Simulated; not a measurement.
**Ga4As4N: geometry relaxation**

Ga4As4N (slab, 9 atoms in the cell), computed with DFT PBE+D3(BJ), scalar-relativistic, plane waves, PAW, PAW set soft_1.

The run did not end well. The input holds or restrains some coordinates. Forces given for the steps count only the free coordinates. Figures and captions count atoms from 1; the log counts them from 0 in places.

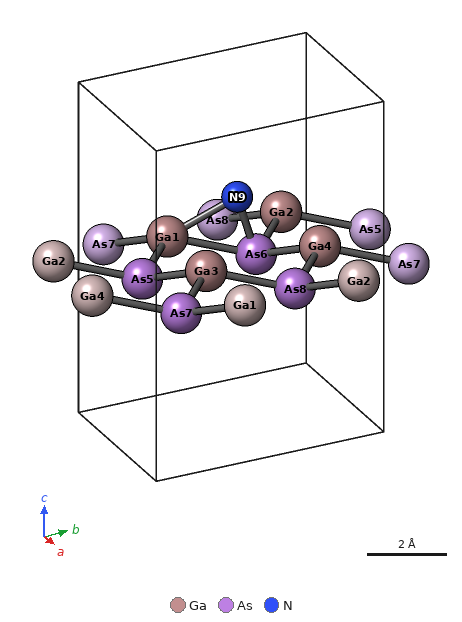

*The structure as given in the input (ball-and-stick view of the cell of the calculation, with the vacuum cut short, seen slightly off an axis; neighbours outside the cell are drawn fainter; atoms are numbered from 1 in the order of the input). An atom can appear more than once, as a periodic image.*

### The input
```yaml
crystal:
  lattice:
    - [8.0483015689, 0.0, 0.0]
    - [-4.0241507844, 6.9700336159, 0.0]
    - [0.0, 0.0, 16.0876032101]
  atoms:
    - { symbol: Ga, position: [0.1666666667, 0.3333333333, 0.2851638712] }
    - { symbol: Ga, position: [0.1666666667, 0.8333333333, 0.2851638712] }
    - { symbol: Ga, position: [0.6666666667, 0.3333333333, 0.2851638712] }
    - { symbol: Ga, position: [0.6666666667, 0.8333333333, 0.2851638712] }
    - { symbol: As, position: [0.3333333333, 0.1666666667, 0.2486386535] }
    - { symbol: As, position: [0.3333333333, 0.6666666667, 0.2486386535] }
    - { symbol: As, position: [0.8333333333, 0.1666666667, 0.2486386535] }
    - { symbol: As, position: [0.8333333333, 0.6666666667, 0.2486386535] }
    - { symbol: "N", position: [0.3333333333, 0.5833333333, 0.3479016524], spin: 3.0 }
basis:
  ecutwfc: 420
kpoints:
  mp_grid: { grid: [6, 6, 1] }
hamiltonian:
  xc: pbe
  pseudopotentials: { kind: paw, paw: { folder: soft_1 } }
  dispersion: d3bj
scf:
  occupations: { method: gaussian, width: 0.05 }
output:
  forces: true
  eigenvalues: true
  populations: true
magnetization:
  spin_polarized: true
relax:
  adjacent_minimum: "off"
  f_tol: 0.025
  max_steps: 16
  constraints: [{ sites: [0, 1, 2, 3, 4, 5, 6, 7] }, { sites: [8], fix: xy }]
efield:
  axis: 3
  dipole_correction: true
  ramp_width: 0.04
```

Command:
```bash
dft run input.yaml --threads 2 --pin off --max-ram 6144MiB --backend cpu --events-out ev --progress --plain --runs-dir out
```

### Output
```
Engine: dft, aarch64-unknown-linux-gnu
Pseudopotentials: kind: paw
Pseudopotential: Ga, paw, valence charge 13, recommended cutoff 420 eV (normal), [file]
Pseudopotential: As, paw, valence charge 15, recommended cutoff 420 eV (normal), [file]
Pseudopotential: N, paw, valence charge 5, recommended cutoff 420 eV (normal), [file]
Functional definition: PBE
  parameter kappa = 0.804
  parameter beta = 0.06672455060314922
  exchange = pbe_x(kappa = kappa, mu = beta*pi^2/3)
  correlation = pbe_c(beta = beta)
Crystal: 9 atoms, lattice volume = 902.465 Å³
Basis set: ecut = 420 eV, 17639 PW (Γ), exchange–correlation on 108×108×216 points (8 copies of the dense FFT grid, shifted against one another)
Bands: 72, of which v1, the nominal top of the filled ones, is band 59 counted from 1 (58 counted from 0)
Symmetry: 1 space group operations
k-points: 20 of 36 (time reversal used)
Non-local potential: Ga, projectors of the file, l = 0: 2, l = 1: 2, l = 2: 3, l = 3: 1
Non-local potential: As, projectors of the file, l = 0: 2, l = 1: 2, l = 2: 3, l = 3: 1
Non-local potential: N, projectors of the file, l = 0: 2, l = 1: 2, l = 2: 1
PAW form: soft (Blöchl's): semilocal exchange-correlation on the pseudo side does not see the compensation charge
PAW one-centre angular grid: Ga, 590 points (default); XC on 64 Gauss nodes
PAW one-centre angular grid: As, 590 points (default); XC on 64 Gauss nodes
PAW one-centre angular grid: N, 110 points (default); XC on 64 Gauss nodes
Initial density: superposition of atomic densities (neutral atoms: chi_scale 0, normalization atom)
Starting moments: Σ|m| = 3 μB on 1 of 9 sites
Initial wavefunctions: pseudopotential atomic-orbital guess
Functional: x = pbe(κ = 0.804, μ = 0.2195149727645171), c = pbe(β = 0.06672455060314922)
SCF iter   1: F=—  HF=-34938.681362 eV  |F-HF|=—  |Δ(HF+E_count)|=         —  Δρ=3.01e-2 (↑1.10e-2 ↓3.01e-2)  dr2=1.23e1  dr2_m=2.43e0  M=1.000 μB ∫|m|=1.350 μB  β_m=0.30  ethr=3.10e-3  p=-0.000 e·Å  D=-3.68e-6 V/Å  ΔV_dip=0.00 eV  dr2_dipole=8.97e-3  V_vac-E_F(+/−)=6.25/6.25 eV  ⟨swp⟩=7.4  Hψ=12032  notcnv=0  defer=10
efield: sawtooth ramp at fractional position 0.7783 (placed from the atoms, in the widest stretch of the axis that holds none; the zero of the levels goes with the place), width 0.0400; the density the first Hamiltonian is built on has a dipole p = -0.000 e·Å; the dipole correction subtracts the counter field D = -3.68e-6 V/Å, which shifts the + side's vacuum level by +0.00 eV against the − side's; the planar-averaged density in the ramp window peaks in size at 4.7e-6 e/Å³
preconditioner: auto → Resta (q_TF=auto, 1.941 Å⁻¹)  ε∞=1.6  [insulator: Δε(μ)=0.083 eV  Ē_g=13.632 eV  σ=0.050 eV  W_gap=0.72  n_scr=110 (ndim 8)  ℏωp=10.8 eV  f_vac=0.700  D(μ)=0.64/eV (n_scr^D=0)  ε∞_Penn≈1.6  vacuum switching on, ρ_ref=1.3e-2 e/Å³]
spin=Collinear: Resta preconditioning applied to the charge; magnetization (m = ρ↑ − ρ↓) channel mixes plain (no charge-response kernel on spin).
SCF iter   2: F=—  HF=-34937.368944 eV  |F-HF|=—  |Δ(HF+E_count)|=    1.31e0  Δρ=1.46e-2 (↑1.46e-2 ↓1.09e-2)  dr2=1.96e0  dr2_m=9.45e-1  M=1.056 μB ∫|m|=1.481 μB  β_m=0.30  ethr=3.10e-3  p=-0.062 e·Å  D=-1.24e-2 V/Å  ΔV_dip=0.20 eV  dr2_dipole=6.40e-2  V_vac-E_F(+/−)=5.22/5.02 eV  ⟨swp⟩=3.2  Hψ=5343  notcnv=0  defer=314  κ⁻¹=1.0e0(r=1)
preconditioner: auto → LDOS  [metal: Δε(μ)=0.004 eV  Ē_g=13.785 eV  σ=0.050 eV  W_gap=0.04  n_scr=110 (ndim 8)  ℏωp=10.8 eV  f_vac=0.706  D(μ)=3.71/eV (n_scr^D=4)]
spin=Collinear: LDOS preconditioning applied to the charge; magnetization (m = ρ↑ − ρ↓) channel mixes plain (no charge-response kernel on spin).
SCF iter   3: F=—  HF=-34937.464506 eV  |F-HF|=—  |Δ(HF+E_count)|=   9.56e-2  Δρ=1.00e-2 (↑9.67e-3 ↓1.00e-2)  dr2=6.91e-1  dr2_m=6.23e-1  M=1.000 μB ∫|m|=1.345 μB  β_m=0.30  ethr=1.68e-3  p=-0.000 e·Å  D=-2.34e-5 V/Å  ΔV_dip=0.00 eV  dr2_dipole=4.31e-3  V_vac-E_F(+/−)=5.17/5.17 eV  ⟨swp⟩=2.4  Hψ=3605  notcnv=0  defer=322  κ⁻¹=2.5e-2(r=2)
SCF iter   4: F=—  HF=-34937.566002 eV  |F-HF|=—  |Δ(HF+E_count)|=   1.01e-1  Δρ=7.44e-3 (↑7.44e-3 ↓6.28e-3)  dr2=8.71e-2  dr2_m=3.68e-1  M=1.000 μB ∫|m|=1.295 μB  β_m=0.30  ethr=5.91e-4  p=0.021 e·Å  D=4.23e-3 V/Å  ΔV_dip=-0.07 eV  dr2_dipole=2.34e-4  V_vac-E_F(+/−)=4.80/4.87 eV  ⟨swp⟩=3.0  Hψ=4068  notcnv=0  defer=322  κ⁻¹=2.6e-3(r=3)
SCF iter   5: F=—  HF=-34937.679673 eV  |F-HF|=—  |Δ(HF+E_count)|=   1.14e-1  Δρ=5.68e-3 (↑5.00e-3 ↓5.68e-3)  dr2=2.66e-2  dr2_m=2.33e-1  M=1.000 μB ∫|m|=1.241 μB  β_m=0.30  ethr=7.44e-5  p=0.020 e·Å  D=4.04e-3 V/Å  ΔV_dip=-0.06 eV  dr2_dipole=4.01e-5  V_vac-E_F(+/−)=4.79/4.85 eV  ⟨swp⟩=2.6  Hψ=4146  notcnv=0  defer=311  κ⁻¹=3.3e-4(r=4)
SCF iter   6: F=—  HF=-34937.750231 eV  |F-HF|=—  |Δ(HF+E_count)|=   7.06e-2  Δρ=4.22e-3 (↑4.22e-3 ↓4.06e-3)  dr2=3.55e-3  dr2_m=1.41e-1  M=1.000 μB ∫|m|=1.209 μB  β_m=0.30  ethr=2.28e-5  p=0.019 e·Å  D=3.78e-3 V/Å  ΔV_dip=-0.06 eV  dr2_dipole=4.21e-5  V_vac-E_F(+/−)=4.75/4.81 eV  ⟨swp⟩=2.2  Hψ=3850  notcnv=0  defer=305  κ⁻¹=9.7e-5(r=5)
SCF iter   7: F=—  HF=-34937.792671 eV  |F-HF|=—  |Δ(HF+E_count)|=   4.24e-2  Δρ=3.39e-3 (↑3.17e-3 ↓3.39e-3)  dr2=1.99e-3  dr2_m=8.90e-2  M=1.000 μB ∫|m|=1.180 μB  β_m=1.20  ethr=3.03e-6  p=0.024 e·Å  D=4.82e-3 V/Å  ΔV_dip=-0.08 eV  dr2_dipole=3.84e-5  V_vac-E_F(+/−)=4.76/4.84 eV  ⟨swp⟩=2.4  Hψ=4413  notcnv=0  defer=305
Mixer restart at iter 7: flushing history
spin-set hold released at iteration 7 (site moments contracting): the magnetisation degrees of freedom join the quasi-Newton model from the next iteration; the mixer history was flushed
SCF iter   8: F=—  HF=-34937.847426 eV  |F-HF|=—  |Δ(HF+E_count)|=   5.48e-2  Δρ=1.02e-3 (↑3.42e-4 ↓1.02e-3)  dr2=1.45e-2  dr2_m=3.10e-3  M=1.000 μB ∫|m|=1.110 μB  β_m=0.34  ethr=1.70e-6  p=0.023 e·Å  D=4.66e-3 V/Å  ΔV_dip=-0.07 eV  dr2_dipole=4.24e-4  V_vac-E_F(+/−)=4.84/4.91 eV  ⟨swp⟩=3.4  Hψ=6823  notcnv=0  defer=304
density mixer auto → msr1: a metal under ldos (density of states about μ 0.42 of a free-electron gas's, 110 screened modes)
SCF iter   9: F=—  HF=-34937.854449 eV  |F-HF|=—  |Δ(HF+E_count)|=   7.02e-3  Δρ=8.50e-4 (↑3.09e-4 ↓8.50e-4)  dr2=9.45e-3  dr2_m=2.30e-3  M=1.000 μB ∫|m|=1.100 μB  β_m=0.67  ethr=1.70e-6  p=0.021 e·Å  D=4.20e-3 V/Å  ΔV_dip=-0.07 eV  dr2_dipole=2.67e-4  V_vac-E_F(+/−)=4.84/4.91 eV  ⟨swp⟩=2.0  Hψ=4603  notcnv=0  defer=302
SCF iter  10: F=—  HF=-34937.861898 eV  |F-HF|=—  |Δ(HF+E_count)|=   7.45e-3  Δρ=1.76e-4 (↑9.73e-5 ↓1.76e-4)  dr2=7.96e-4  dr2_m=6.22e-5  M=1.000 μB ∫|m|=1.073 μB  β_m=0.83  ethr=1.70e-6  p=0.016 e·Å  D=3.18e-3 V/Å  ΔV_dip=-0.05 eV  dr2_dipole=3.68e-5  V_vac-E_F(+/−)=4.86/4.91 eV  ⟨swp⟩=2.8  Hψ=4528  notcnv=0  defer=302
SCF iter  11: F=—  HF=-34937.862342 eV  |F-HF|=—  |Δ(HF+E_count)|=   4.44e-4  Δρ=5.06e-5 (↑4.54e-5 ↓5.06e-5)  dr2=1.53e-4  dr2_m=3.89e-6  M=1.000 μB ∫|m|=1.070 μB  β_m=0.71  ethr=6.81e-7  p=0.011 e·Å  D=2.29e-3 V/Å  ΔV_dip=-0.04 eV  dr2_dipole=1.48e-5  V_vac-E_F(+/−)=4.86/4.90 eV  ⟨swp⟩=2.1  Hψ=4213  notcnv=0  defer=300
SCF iter  12: F=—  HF=-34937.862351 eV  |F-HF|=—  |Δ(HF+E_count)|=   8.83e-6  Δρ=2.59e-5 (↑2.00e-5 ↓2.59e-5)  dr2=2.98e-5  dr2_m=2.16e-6  M=1.000 μB ∫|m|=1.070 μB  β_m=0.64  ethr=1.30e-7  p=0.015 e·Å  D=3.03e-3 V/Å  ΔV_dip=-0.05 eV  dr2_dipole=5.00e-6  V_vac-E_F(+/−)=4.86/4.90 eV  ⟨swp⟩=3.0  Hψ=4928  notcnv=0  defer=300
SCF iter  13: F=—  HF=-34937.862362 eV  |F-HF|=—  |Δ(HF+E_count)|=   1.07e-5  Δρ=1.71e-5 (↑9.22e-6 ↓1.71e-5)  dr2=1.42e-6  dr2_m=1.21e-6  M=1.000 μB ∫|m|=1.070 μB  β_m=0.81  ethr=1.34e-8  p=0.014 e·Å  D=2.82e-3 V/Å  ΔV_dip=-0.05 eV  dr2_dipole=3.48e-8  V_vac-E_F(+/−)=4.86/4.90 eV  ⟨swp⟩=15.1  Hψ=13862  notcnv=0
SCF iter  14: F=—  HF=-34937.862367 eV  |F-HF|=—  |Δ(HF+E_count)|=   5.66e-6  Δρ=9.68e-6 (↑4.82e-6 ↓9.68e-6)  dr2=1.18e-6  dr2_m=3.31e-7  M=1.000 μB ∫|m|=1.070 μB  β_m=0.79  ethr=1.21e-9  p=0.014 e·Å  D=2.82e-3 V/Å  ΔV_dip=-0.05 eV  dr2_dipole=8.35e-9  V_vac-E_F(+/−)=4.86/4.90 eV  ⟨swp⟩=8.4  Hψ=10186  notcnv=0
SCF iter  15: F=-34937.862368 eV  HF=-34937.862368 eV  |F-HF|=7.01e-8  |Δ(HF+E_count)|=   6.16e-7  Δρ=4.65e-6 (↑1.99e-6 ↓4.65e-6)  dr2=2.12e-7  dr2_m=7.10e-8  M=1.000 μB ∫|m|=1.070 μB  ethr=1.01e-9  p=0.014 e·Å  D=2.81e-3 V/Å  ΔV_dip=-0.05 eV  dr2_dipole=7.39e-9  V_vac-E_F(+/−)=4.86/4.90 eV  ⟨swp⟩=7.1  Hψ=9349  notcnv=0
SCF 1 converged in 15 iterations: F = -34937.862368 eV  dr2 = 2.12e-7
  greatest PAW one-centre occupation: 1.000 electrons in one spin orbital (limit 2), on the As atom at site 5 (counted from 0), in its partial waves of l = 2
relax step   1: F+E_penalty+E_count = -34937.86236776 eV  Δ(F+E_penalty+E_count) = +0.000e0 eV  max|allowed force component| = 2.930e0 eV/Å  Δτ_max = 0.0000 Å  (15 SCF iters, dr2 threshold 1.56e-5 eV, accepted)
Initial density: handed on by an earlier stage of this run
Starting moments: Σ|m| = 3 μB on 1 of 9 sites; this step starts from the density that it was given
Initial wavefunctions: those handed on with the density
iter 1 solved again at ethr=7.67e-5 eV; its pass at ethr=3.10e-3 eV (dr2=8.97e-2 eV) is discarded
SCF iter   1: F=—  HF=-34937.973404 eV  |F-HF|=—  |Δ(HF+E_count)|=         —  Δρ=2.88e-3 (↑1.77e-3 ↓2.88e-3)  dr2=9.07e-2  dr2_m=2.94e-2  M=1.000 μB ∫|m|=1.083 μB  β_m=1.20  ethr=7.67e-5  p=0.014 e·Å  D=2.81e-3 V/Å  ΔV_dip=-0.05 eV  dr2_dipole=6.13e-4  V_vac-E_F(+/−)=4.81/4.86 eV  ⟨swp⟩=1.9  Hψ=7277  notcnv=0  defer=304
efield: sawtooth ramp at fractional position 0.7783 (handed on by an earlier solve), width 0.0400; the density the first Hamiltonian is built on has a dipole p = 0.014 e·Å; the dipole correction subtracts the counter field D = 2.81e-3 V/Å, which shifts the + side's vacuum level by -0.05 eV against the − side's; the planar-averaged density in the ramp window peaks in size at 4.9e-6 e/Å³
preconditioner: auto → Resta (q_TF=auto, 1.941 Å⁻¹)  ε∞=1.6  [insulator: Δε(μ)=0.084 eV  Ē_g=13.712 eV  σ=0.050 eV  W_gap=0.76  n_scr=110 (ndim 8)  ℏωp=10.8 eV  f_vac=0.721  D(μ)=0.98/eV (n_scr^D=2)  ε∞_Penn≈1.6  vacuum switching on, ρ_ref=1.4e-2 e/Å³]
spin=Collinear: Resta preconditioning applied to the charge; magnetization (m = ρ↑ − ρ↓) channel mixes plain (no charge-response kernel on spin).
SCF iter   2: F=—  HF=-34937.994140 eV  |F-HF|=—  |Δ(HF+E_count)|=   2.07e-2  Δρ=8.18e-4 (↑7.06e-4 ↓8.18e-4)  dr2=2.41e-2  dr2_m=5.13e-4  M=1.000 μB ∫|m|=1.075 μB  β_m=1.20  ethr=7.67e-5  p=0.029 e·Å  D=5.86e-3 V/Å  ΔV_dip=-0.09 eV  dr2_dipole=1.81e-3  V_vac-E_F(+/−)=4.88/4.97 eV  ⟨swp⟩=2.6  Hψ=4445  notcnv=0  defer=304  κ⁻¹=1.0e0(r=1)
```

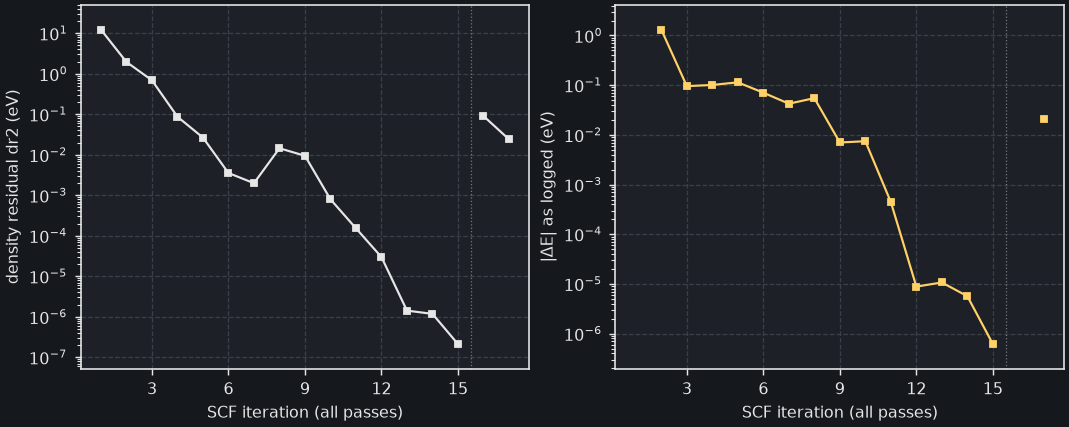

*Convergence of the self-consistent field: density residual dr2 and size of the energy change against the SCF iteration. Dotted lines part the SCF passes that the log prints in full.*

```
density mixer auto → broyden: gapped, with many states about μ (density of states about μ 0.42 of a free-electron gas's, 110 screened modes)
```

### What the run reported

```json
{"quantity": "outcome", "value": "stopped at the time limit"}
{"quantity": "hardware", "value": "2 threads of Arm Neoverse N1, 98 GiB of memory available, shared host"}
{"quantity": "wall time", "value": "6.9 min (CPU time 14 min)"}
{"quantity": "peak memory", "value": "2.3 GiB"}
```

### Diagnosis

The run was cut off by its time limit, so the output is incomplete.
